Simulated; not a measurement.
# YSnSbC2: a trial structure relaxed, part 2 of 4

Where does this trial cell of YSnSbC2 go when cell and atoms are let free?

DFT PBE, scalar-relativistic, plane waves, PAW.

**3. Full relaxation**

input.yaml reads:

```yaml
crystal:
  lattice:
    - [4.83082637, 0.0, 0.0]
    - [0.0, 4.83082637, 0.0]
    - [0.0, 0.0, 4.83082637]
  atoms:
    - { symbol: "Y", position: [0.5, 0.5, 0.5] }
    - { symbol: Sn, position: [0.0, 0.0, 0.0] }
    - { symbol: Sb, position: [0.0, 0.0, 0.5] }
    - { symbol: C, position: [0.5, 0.0, 0.0] }
    - { symbol: C, position: [0.0, 0.5, 0.0] }
basis:
  ecutwfc: 420
kpoints:
  mp_grid: { grid: [8, 8, 8] }
hamiltonian:
  xc: pbe
scf:
  occupations: { method: gaussian, width: 0.1 }
output:
  forces: true
  stress: true
  eigenvalues: true
  write_density: true
  write_potential: true
  elf: true
  volumetric_format: npy
relax:
  adjacent_minimum: "off"
  f_tol: 0.01
  max_steps: 80
  cell: { stress_tol: 0.05 }
```

Run with:

```
$ dft run input.yaml --threads 1 --pin off --max-ram 2048MiB --backend cpu --events-out ev --progress --plain --runs-dir out
```

What it wrote:

```text
Warning: RAYON_NUM_THREADS=1 ignored (pool sized by the plan → 1); use --threads N
Engine: dft, aarch64-unknown-linux-gnu
Pseudopotentials: kind: paw
Pseudopotential: Y, paw, valence charge 11, recommended cutoff 420 eV (normal), Y.paw
Pseudopotential: Sn, paw, valence charge 14, recommended cutoff 420 eV (normal), Sn.paw
Pseudopotential: Sb, paw, valence charge 15, recommended cutoff 420 eV (normal), Sb.paw
Pseudopotential: C, paw, valence charge 4, recommended cutoff 420 eV (normal), C.paw
Functional definition: PBE
  parameter kappa = 0.804
  parameter beta = 0.06672455060314922
  exchange = pbe_x(kappa = kappa, mu = beta*pi^2/3)
  correlation = pbe_c(beta = beta)
Crystal: 5 atoms, lattice volume = 112.736 Å³
Basis set: ecut = 420 eV, 2205 PW (Γ), exchange–correlation on 72×72×72 points (8 copies of the dense FFT grid, shifted against one another)
Bands: 29, of which v1, the nominal top of the filled ones, is band 24 counted from 1 (23 counted from 0)
Symmetry: 16 space group operations
Space group: P4/mmm (ITA 123), of the structure as read, at distance tolerance 4.8e-5 Å
k-points: 75 of 512
Non-local potential: Y, projectors of the file, l = 0: 3, l = 1: 2, l = 2: 2, l = 3: 1
Non-local potential: Sn, projectors of the file, l = 0: 2, l = 1: 2, l = 2: 2, l = 3: 2
Non-local potential: Sb, projectors of the file, l = 0: 2, l = 1: 2, l = 2: 2, l = 3: 2
Non-local potential: C, projectors of the file, l = 0: 2, l = 1: 2, l = 2: 1
PAW form: soft (Blöchl's): semilocal exchange-correlation on the pseudo side does not see the compensation charge
PAW one-centre angular grid: Y, 590 points (default); XC on 64 Gauss nodes
PAW one-centre angular grid: Sn, 590 points (default); XC on 64 Gauss nodes
PAW one-centre angular grid: Sb, 590 points (default); XC on 64 Gauss nodes
PAW one-centre angular grid: C, 110 points (default); XC on 64 Gauss nodes
Initial density: superposition of atomic densities (neutral atoms: chi_scale 0, normalization atom), corrected by the library's trained network
Initial wavefunctions: pseudopotential atomic-orbital guess
Functional: x = pbe(κ = 0.804, μ = 0.2195149727645171), c = pbe(β = 0.06672455060314922)
SCF iter   1: F=—  HF=-16848.835654 eV  |F-HF|=—  |Δ(HF+E_count)|=         —  Δρ=3.33e-3  dr2=1.85e-2  ethr=1.77e-3  ⟨swp⟩=5.8  Hψ=9319  notcnv=0
preconditioner: auto → Kerker (q_TF=auto, 2.366 Å⁻¹)  [metal: Δε(μ)=0.008 eV  Ē_g=6.079 eV  σ=0.100 eV  W_gap=0.04  n_scr=26 (ndim 8)  ℏωp=15.6 eV  f_vac=0.000  D(μ)=5.69/eV (n_scr^D=56)]
SCF iter   2: F=—  HF=-16848.836207 eV  |F-HF|=—  |Δ(HF+E_count)|=   5.53e-4  Δρ=1.79e-3  dr2=6.98e-3  ethr=3.85e-5  ⟨swp⟩=1.8  Hψ=3293  notcnv=0
SCF iter   3: F=—  HF=-16848.835802 eV  |F-HF|=—  |Δ(HF+E_count)|=   4.05e-4  Δρ=4.84e-4  dr2=4.11e-4  ethr=1.45e-5  ⟨swp⟩=2.1  Hψ=2520  notcnv=0
SCF iter   4: F=—  HF=-16848.835787 eV  |F-HF|=—  |Δ(HF+E_count)|=   1.53e-5  Δρ=1.84e-4  dr2=7.06e-5  ethr=8.55e-7  ⟨swp⟩=2.3  Hψ=3223  notcnv=0
SCF iter   5: F=—  HF=-16848.835781 eV  |F-HF|=—  |Δ(HF+E_count)|=   5.48e-6  Δρ=6.28e-5  dr2=9.00e-6  ethr=1.47e-7  ⟨swp⟩=2.1  Hψ=3228  notcnv=0
SCF iter   6: F=—  HF=-16848.835784 eV  |F-HF|=—  |Δ(HF+E_count)|=   2.63e-6  Δρ=2.02e-5  dr2=6.91e-7  ethr=1.88e-8  ⟨swp⟩=2.0  Hψ=2911  notcnv=0
SCF iter   7: F=-16848.835784 eV  HF=-16848.835784 eV  |F-HF|=6.86e-9  |Δ(HF+E_count)|=   4.24e-7  Δρ=4.85e-6  dr2=3.09e-8  ethr=2.08e-10  ⟨swp⟩=12.3  Hψ=16855  notcnv=0
SCF 1 converged in 7 iterations: F = -16848.835784 eV  dr2 = 3.09e-8
relax step   1: F+E_penalty+E_count = -16848.83578448 eV  Δ(F+E_penalty+E_count) = +0.000e0 eV  max|allowed force component| = 3.220e-29 eV/Å  Δτ_max = 0.0000 Å  P = +1.582 GPa  Ω = 112.736 Å³  (7 SCF iters, dr2 threshold 1.00e-7 eV, accepted)
Crystal: 5 atoms, lattice volume = 112.760 Å³
Basis set: ecut = 420 eV, 2209 PW (Γ), exchange–correlation on 72×72×72 points (8 copies of the dense FFT grid, shifted against one another)
Initial density: handed on by an earlier stage of this run
Initial wavefunctions: those handed on with the density
iter 1 solved again at ethr=2.27e-4 eV; its pass at ethr=3.10e-3 eV (dr2=1.09e-1 eV) is discarded
SCF iter   1: F=—  HF=-16850.025080 eV  |F-HF|=—  |Δ(HF+E_count)|=         —  Δρ=7.05e-3  dr2=1.10e-1  ethr=2.27e-4  ⟨swp⟩=1.0  Hψ=13952  notcnv=0
preconditioner: auto → Kerker (q_TF=auto, 2.366 Å⁻¹)  [metal: Δε(μ)=0.012 eV  Ē_g=6.040 eV  σ=0.100 eV  W_gap=0.07  n_scr=26 (ndim 8)  ℏωp=15.6 eV  f_vac=0.000  D(μ)=4.12/eV (n_scr^D=28)]
SCF iter   2: F=—  HF=-16850.009578 eV  |F-HF|=—  |Δ(HF+E_count)|=   1.55e-2  Δρ=4.04e-3  dr2=4.19e-2  ethr=2.27e-4  ⟨swp⟩=1.0  Hψ=2175  notcnv=0
SCF iter   3: F=—  HF=-16849.999173 eV  |F-HF|=—  |Δ(HF+E_count)|=   1.04e-2  Δρ=8.10e-4  dr2=1.36e-3  ethr=8.73e-5  ⟨swp⟩=2.0  Hψ=2690  notcnv=0
SCF iter   4: F=—  HF=-16849.999019 eV  |F-HF|=—  |Δ(HF+E_count)|=   1.54e-4  Δρ=2.56e-4  dr2=1.72e-4  ethr=2.83e-6  ⟨swp⟩=2.0  Hψ=2786  notcnv=0
SCF iter   5: F=—  HF=-16849.999015 eV  |F-HF|=—  |Δ(HF+E_count)|=   3.93e-6  Δρ=7.50e-5  dr2=1.26e-5  ethr=3.58e-7  ⟨swp⟩=2.1  Hψ=3415  notcnv=0
SCF iter   6: F=—  HF=-16849.999018 eV  |F-HF|=—  |Δ(HF+E_count)|=   3.51e-6  Δρ=2.52e-5  dr2=1.21e-6  ethr=2.63e-8  ⟨swp⟩=2.0  Hψ=2873  notcnv=0
SCF iter   7: F=-16849.999019 eV  HF=-16849.999019 eV  |F-HF|=1.39e-8  |Δ(HF+E_count)|=   3.05e-7  Δρ=8.58e-6  dr2=1.02e-7  ethr=1.04e-9  ⟨swp⟩=12.1  Hψ=17399  notcnv=0
SCF 2 converged in 7 iterations: F = -16849.999019 eV  dr2 = 1.02e-7
relax step   2: F+E_penalty+E_count = -16849.99901864 eV  Δ(F+E_penalty+E_count) = -1.163e0 eV  max|allowed force component| = 5.049e-29 eV/Å  Δτ_max = 0.0000 Å  P = -1.239 GPa  Ω = 112.760 Å³  energy of the carried Pulay correction = -1.367e-4 eV  (7 SCF iters, dr2 threshold 5.00e-7 eV, accepted)
Crystal: 5 atoms, lattice volume = 105.981 Å³
Basis set: ecut = 420 eV, 2089 PW (Γ), exchange–correlation on 72×72×72 points (8 copies of the dense FFT grid, shifted against one another)
iter 1 solved again at ethr=3.22e-4 eV; its pass at ethr=3.10e-3 eV (dr2=1.54e-1 eV) is discarded
SCF iter   1: F=—  HF=-16851.003850 eV  |F-HF|=—  |Δ(HF+E_count)|=         —  Δρ=8.62e-3  dr2=1.55e-1  ethr=3.22e-4  ⟨swp⟩=1.0  Hψ=14162  notcnv=0
preconditioner: auto → Kerker (q_TF=auto, 2.391 Å⁻¹)  [metal: Δε(μ)=0.015 eV  Ē_g=6.245 eV  σ=0.100 eV  W_gap=0.08  n_scr=28 (ndim 8)  ℏωp=16.1 eV  f_vac=0.000  D(μ)=3.67/eV (n_scr^D=28)]
SCF iter   2: F=—  HF=-16850.978848 eV  |F-HF|=—  |Δ(HF+E_count)|=   2.50e-2  Δρ=5.35e-3  dr2=7.29e-2  ethr=3.22e-4  ⟨swp⟩=1.0  Hψ=2175  notcnv=0
SCF iter   3: F=—  HF=-16850.958259 eV  |F-HF|=—  |Δ(HF+E_count)|=   2.06e-2  Δρ=1.12e-3  dr2=2.17e-3  ethr=1.52e-4  ⟨swp⟩=2.0  Hψ=3037  notcnv=0
SCF iter   4: F=—  HF=-16850.958173 eV  |F-HF|=—  |Δ(HF+E_count)|=   8.55e-5  Δρ=3.06e-4  dr2=2.30e-4  ethr=4.52e-6  ⟨swp⟩=2.5  Hψ=3309  notcnv=0
SCF iter   5: F=—  HF=-16850.958176 eV  |F-HF|=—  |Δ(HF+E_count)|=   2.79e-6  Δρ=1.15e-4  dr2=2.76e-5  ethr=4.79e-7  ⟨swp⟩=2.3  Hψ=3661  notcnv=0
SCF iter   6: F=—  HF=-16850.958179 eV  |F-HF|=—  |Δ(HF+E_count)|=   2.85e-6  Δρ=4.43e-5  dr2=3.93e-6  ethr=5.74e-8  ⟨swp⟩=2.3  Hψ=4022  notcnv=0
SCF iter   7: F=-16850.958180 eV  HF=-16850.958180 eV  |F-HF|=2.15e-9  |Δ(HF+E_count)|=   9.17e-7  Δρ=1.27e-5  dr2=2.41e-7  ethr=1.04e-9  ⟨swp⟩=9.7  Hψ=17368  notcnv=0
SCF 3 converged in 7 iterations: F = -16850.958180 eV  dr2 = 2.41e-7
relax step   3: F+E_penalty+E_count = -16850.95817998 eV  Δ(F+E_penalty+E_count) = -9.592e-1 eV  max|allowed force component| = 7.435e-30 eV/Å  Δτ_max = 0.0000 Å  P = +1.777 GPa  Ω = 105.981 Å³  energy of the carried Pulay correction = +4.802e-3 eV  (7 SCF iters, dr2 threshold 5.00e-7 eV, accepted)
[... from here on, the SCF cycles and remarks between the steps are left out ...]
relax step   4: F+E_penalty+E_count = -16851.28572741 eV  Δ(F+E_penalty+E_count) = -3.275e-1 eV  max|allowed force component| = 8.125e-29 eV/Å  Δτ_max = 0.0000 Å  P = +2.843 GPa  Ω = 105.008 Å³  energy of the carried Pulay correction = +5.434e-3 eV  (7 SCF iters, dr2 threshold 5.00e-7 eV, accepted)
relax step   5: F+E_penalty+E_count = -16851.37899866 eV  Δ(F+E_penalty+E_count) = -9.327e-2 eV  max|allowed force component| = 2.800e-30 eV/Å  Δτ_max = 0.0000 Å  P = -0.174 GPa  Ω = 109.627 Å³  energy of the carried Pulay correction = +1.822e-3 eV  (6 SCF iters, dr2 threshold 5.00e-7 eV, accepted)
relax step   6: F+E_penalty+E_count = -16851.38698275 eV  Δ(F+E_penalty+E_count) = -7.984e-3 eV  max|allowed force component| = 2.455e-30 eV/Å  Δτ_max = 0.0000 Å  P = -0.002 GPa  Ω = 109.858 Å³  energy of the carried Pulay correction = +1.608e-3 eV  (6 SCF iters, dr2 threshold 5.00e-7 eV, accepted)
relax step   7: F+E_penalty+E_count = -16851.38725929 eV  Δ(F+E_penalty+E_count) = -2.765e-4 eV  max|allowed force component| = 1.132e-29 eV/Å  Δτ_max = 0.0000 Å  P = -0.007 GPa  Ω = 109.792 Å³  energy of the carried Pulay correction = +1.664e-3 eV  (6 SCF iters, dr2 threshold 1.37e-7 eV, accepted)
relax step   8: F+E_penalty+E_count = -16851.43007295 eV  Δ(F+E_penalty+E_count) = -4.281e-2 eV  max|allowed force component| = 9.466e-30 eV/Å  Δτ_max = 0.0000 Å  P = +0.391 GPa  Ω = 109.792 Å³  stress off target by 1.25e0 GPa  SCF on the basis re-selected at this cell (its energy is not comparable with the rows above)  (8 SCF iters)
relax step   9: F+E_penalty+E_count = -16851.43460586 eV  Δ(F+E_penalty+E_count) = -4.533e-3 eV  max|allowed force component| = 2.623e-30 eV/Å  Δτ_max = 0.0000 Å  P = +0.084 GPa  Ω = 110.663 Å³  energy of the carried Pulay correction = -6.512e-4 eV  (6 SCF iters, dr2 threshold 5.00e-7 eV, accepted)
relax step  10: F+E_penalty+E_count = -16851.43466696 eV  Δ(F+E_penalty+E_count) = -6.110e-5 eV  max|allowed force component| = 7.731e-30 eV/Å  Δτ_max = 0.0000 Å  P = +0.001 GPa  Ω = 110.896 Å³  energy of the carried Pulay correction = -8.249e-4 eV  (6 SCF iters, dr2 threshold 1.61e-7 eV, accepted)
iter 1 solved again at ethr=6.14e-8 eV; its pass at ethr=3.10e-3 eV (dr2=2.95e-5 eV) is discarded
SCF iter   1: F=—  HF=-16851.435511 eV  |F-HF|=—  |Δ(HF+E_count)|=         —  Δρ=3.16e-5  dr2=2.43e-7  ethr=6.14e-8  ⟨swp⟩=4.0  Hψ=16076  notcnv=0
preconditioner: auto → Kerker (q_TF=auto, 2.373 Å⁻¹)  [metal: Δε(μ)=0.025 eV  Ē_g=6.242 eV  σ=0.100 eV  W_gap=0.14  n_scr=28 (ndim 8)  ℏωp=15.8 eV  f_vac=0.000  D(μ)=3.99/eV (n_scr^D=28)]
SCF iter   2: F=—  HF=-16851.435556 eV  |F-HF|=—  |Δ(HF+E_count)|=   4.49e-5  Δρ=1.64e-5  dr2=4.58e-8  ethr=5.07e-10  ⟨swp⟩=2.0  Hψ=3513  notcnv=0
SCF iter   3: F=—  HF=-16851.435557 eV  |F-HF|=—  |Δ(HF+E_count)|=   3.57e-7  Δρ=2.57e-6  dr2=1.68e-9  ethr=9.55e-11  ⟨swp⟩=2.0  Hψ=2939  notcnv=0
SCF iter   4: F=—  HF=-16851.435557 eV  |F-HF|=—  |Δ(HF+E_count)|=   7.50e-9  Δρ=3.10e-7  dr2=1.62e-10  ethr=3.50e-12  ⟨swp⟩=2.0  Hψ=2936  notcnv=0
iter 5 did not close the SCF: its close was put off for the readings that it lacked (scf_convergence_deferred on its scf_iter line)
SCF iter   5: F=-16851.435557 eV  HF=-16851.435557 eV  |F-HF|=0.00e0  |Δ(HF+E_count)|=  7.28e-12  Δρ=1.10e-7  dr2=2.33e-11  ethr=1.00e-12  ⟨swp⟩=1.0  Hψ=2176  notcnv=0
SCF iter   6: F=-16851.435557 eV  HF=-16851.435557 eV  |F-HF|=7.28e-12  |Δ(HF+E_count)|=  3.64e-12  Δρ=3.53e-8  dr2=2.45e-12  ethr=1.00e-12  ⟨swp⟩=5.0  Hψ=9990  notcnv=0
SCF 11 converged in 6 iterations: F = -16851.435557 eV  dr2 = 2.45e-12
relax step  11: F+E_penalty+E_count = -16851.43555658 eV  Δ(F+E_penalty+E_count) = -8.896e-4 eV  max|allowed force component| = 2.411e-30 eV/Å  Δτ_max = 0.0000 Å  P = +0.008 GPa  Ω = 110.896 Å³  stress off target by 3.39e-2 GPa  SCF on the basis re-selected at this cell (its energy is not comparable with the rows above)  (6 SCF iters)
basis re-selected at this cell: Δ(F+E_penalty+E_count) = -8.896e-4 eV, ΔP = +0.007 GPa vs the last step (what re-selecting the basis moved, of the pressure what is left beyond the Pulay correction that the steps carried, after the strain that the cell walked since its last selection, with what the two solves' SCF thresholds leave and, on support functions, any second-order correction that the steps lacked; it is no measure of the basis error at this ecutwfc). This SCF's stress stands 3.39e-2 GPa from its target on what of the cell is left free (relax.cell.stress_tol is 5.00e-2 GPa) and its largest allowed force component is 2.41e-30 eV/Å (relax.f_tol is 1.00e-2 eV/Å): within both
SCF converged after 6 iterations
Free energy (F): -16851.435557 eV
Harris-Foulkes:  -16851.435557 eV  (|F-HF|=7.28e-12)
Internal energy: -16851.415600 eV  (E = F + TS)
E sigma→0 (E₀):  -16851.425578 eV
Entropy (-TS):   -0.019957 eV (-3.991 meV/atom)
Fermi energy:    8.789623 eV
--- Per-component energies (eV) ---
  E_band       = -396.967090
  E_kinetic    = 857.611312
  E_local      = -3595.629751  (includes V_loc(G=0)·N_el)
  E_nonlocal   = 438.161082
  E_hartree    = 1663.868518
  E_xc         = -783.400696
  E_vxc        = -501.621845  (∫ρ·V_xc dr)
  E_paw        = -11739.388479  (= ΣΔE_a)
  E_vpaw       = -923.224904  (= ΣTr[D̂ρ^β])
  E_aug_tail   = 0.000007  (compensation charges beyond the density's cutoff)
  E_ewald      = -3692.637593
  E_smearing   = -0.019957  (= −TS)
  E_closure    = -0.000000  (closes the sum)
  Σ components = -16851.435557   (vs F -16851.435557, Δ=0.00e0)
--- Forces (eV/Å), atoms counted from 1 ---
  atom   1  Y     -0.00000000    -0.00000000     0.00000000
  atom   2  Sn    -0.00000000     0.00000000     0.00000000
  atom   3  Sb    -0.00000000    -0.00000000     0.00000000
  atom   4  C      0.00000000    -0.00000000     0.00000000
  atom   5  C      0.00000000    -0.00000000     0.00000000
  max |Σ_I F_I| component: 4.17e-30 eV/Å
--- Stress (GPa, compression-positive) ---
       -0.004770       0.000000       0.000000
        0.000000      -0.004770       0.000000
        0.000000       0.000000       0.033937
  P = ⅓ Tr σ = 0.0081 GPa (0.081 kbar)
--- Band table (eV; the first three rows and the last of 75) ---
  k-point 0: bands = ["-34.7533", "-19.6870", "-19.6098", "-19.6098", "-19.5320", "-19.4983", "-14.7702", "-14.6445", "-14.6445", "-12.6405", "-12.5827", "-12.4653", "-12.4653", "-12.3229", "-3.6009", "-0.1366", "1.1092", "3.9355", "4.4970", "4.4970", "8.1069", "8.8110", "8.8110", "8.8376", "8.8932", "9.4376", "9.4376", "9.9137", "10.4866"]
  k-point 1: bands = ["-34.7533", "-19.6865", "-19.6097", "-19.6097", "-19.5320", "-19.4983", "-14.7704", "-14.6445", "-14.6445", "-12.6412", "-12.5827", "-12.4654", "-12.4654", "-12.3229", "-3.5666", "-0.2900", "1.1113", "4.1847", "4.5064", "4.5064", "8.0777", "8.4384", "8.7524", "8.7524", "9.3396", "9.4004", "9.4004", "9.6825", "10.4881"]
  k-point 2: bands = ["-34.7533", "-19.6852", "-19.6096", "-19.6096", "-19.5320", "-19.4983", "-14.7708", "-14.6445", "-14.6445", "-12.6429", "-12.5827", "-12.4658", "-12.4658", "-12.3229", "-3.4761", "-0.6287", "1.1164", "4.5290", "4.5290", "4.8091", "7.8182", "8.1047", "8.6189", "8.6189", "9.3331", "9.3331", "9.5811", "9.7916", "10.4916"]
  k-point 74: bands = ["-34.7502", "-19.6822", "-19.6105", "-19.6105", "-19.5307", "-19.4913", "-14.7635", "-14.6861", "-14.6861", "-12.6266", "-12.5319", "-12.4745", "-12.4745", "-12.3399", "-1.0371", "-1.0371", "-0.3752", "-0.1629", "5.9508", "5.9508", "6.3146", "8.9805", "9.4806", "9.4806", "9.7504", "10.1442", "10.1442", "10.4352", "10.5830"]
--- Relaxed structure (9 steps of the walk, 9 accepted, 2 SCFs on fresh bases) ---
  F+E_penalty+E_count = -16851.43555658 eV   max|allowed force component| = 2.411e-30 eV/Å   (the final SCF, on the basis selected at the relaxed cell)
  cell:  # Å, volume = 110.8958 Å³
    - [4.3485807966990935, -1.4865771758238977e-33, 0.0]
    - [5.416677968589101e-35, 4.3485807966990935, 0.0]
    - [0.0, 0.0, 5.864351507481487]
  atoms:
    - { symbol: Y, position: [0.5, 0.5, 0.49999999999999994] }
    - { symbol: Sn, position: [-2.348080218236001e-34, 1.174173941684819e-35, 0.0] }
    - { symbol: Sb, position: [-5.476404301024654e-34, 1.220893674101507e-35, 0.49999999999999994] }
    - { symbol: C, position: [0.5, -8.503477963716535e-36, 0.0] }
    - { symbol: C, position: [5.488814229947838e-34, 0.5, 0.0] }
```

Run time: 2.8 min. Hardware: 1 thread of Arm Neoverse V2, shared host; peak memory 0.52 GiB.

The steps of the relaxation:

| step | energy from step 1 (eV/cell) | largest force component (eV/Å) | pressure (GPa) | volume (Å³) |
| --- | --- | --- | --- | --- |
| 1 | 0.0000 | 0.0000 | 1.58 | 112.74 |
| 2 | -1.1632 | 0.0000 | -1.24 | 112.76 |
| 3 | -2.1224 | 0.0000 | 1.78 | 105.98 |
| 4 | -2.4499 | 0.0000 | 2.84 | 105.01 |
| 5 | -2.5432 | 0.0000 | -0.17 | 109.63 |
| 6 | -2.5512 | 0.0000 | 0.00 | 109.86 |
| 7 | -2.5515 | 0.0000 | -0.01 | 109.79 |
| 8 | -2.5943 | 0.0000 | 0.39 | 109.79 |
| 9 | -2.5988 | 0.0000 | 0.08 | 110.66 |
| 10 | -2.5989 | 0.0000 | 0.00 | 110.90 |
| 11 | -2.5998 | 0.0000 | 0.01 | 110.90 |

Step 1 is the start. Steps 8, 11 each repeat the geometry before them on a plane-wave basis chosen anew, so the energy can jump there without any move.

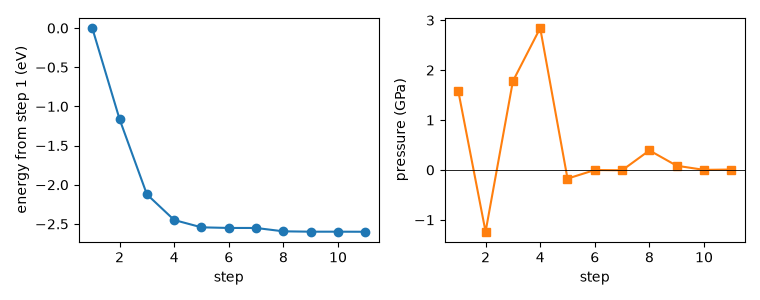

Energy and pressure along the relaxation.

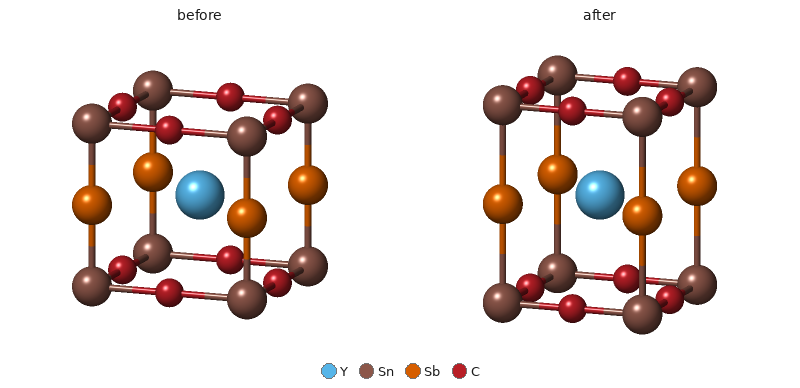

The structure before (left) and after (right) the relaxation, drawn at the same scale.

|  | before | after | change |
| --- | --- | --- | --- |
| a (Å) | 4.831 | 4.349 | -10.0 % |
| b (Å) | 4.831 | 4.349 | -10.0 % |
| c (Å) | 4.831 | 5.864 | +21.4 % |
| volume (Å³/atom) | 22.55 | 22.18 | -1.6 % |
| shortest distance (Å) | 2.415 | 2.174 | -10.0 % |
| space group (0.01 Å) | P4/mmm | P4/mmm | same |

Forces and stress were held to the start's 16 operations: a distortion of lower symmetry was not tested.

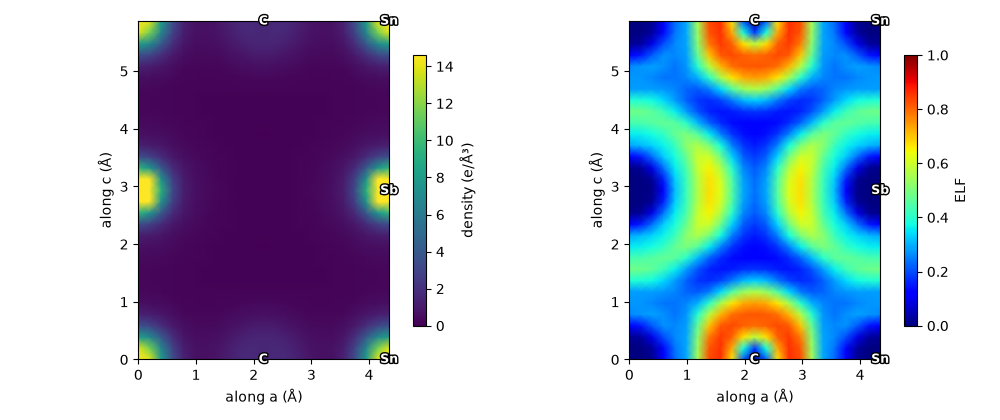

Density (left) and ELF (right) in a lattice plane of the grid's cell (edges 4.35 and 5.86 Å, at 0.000 of the third edge), which holds Sn and Sb and C. Only atoms in the plane are labelled; the density scale stops at 14.61 e/Å³. Both are smooth fields of the valence electrons: close to the nuclei they are not physical.

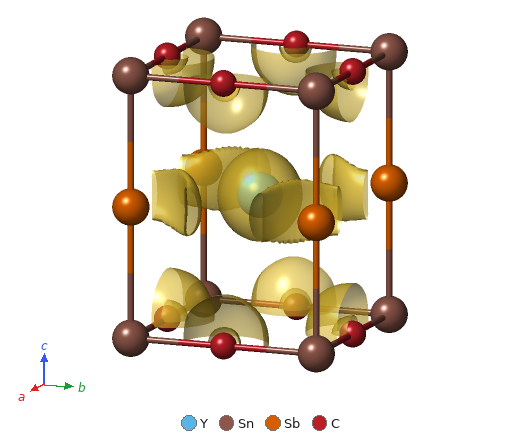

Surface of ELF = 0.62, drawn in one cell.

Maxima of ELF outside the ion cores: 0.86 in the shell around C, 0.6 Å from C; 0.68 beside Sb, off the lines to its neighbours, 1.4 Å from Sb; 0.49 on the Sb–Sn line, 1.4 Å from Sb.

[end of part 2 of 4]
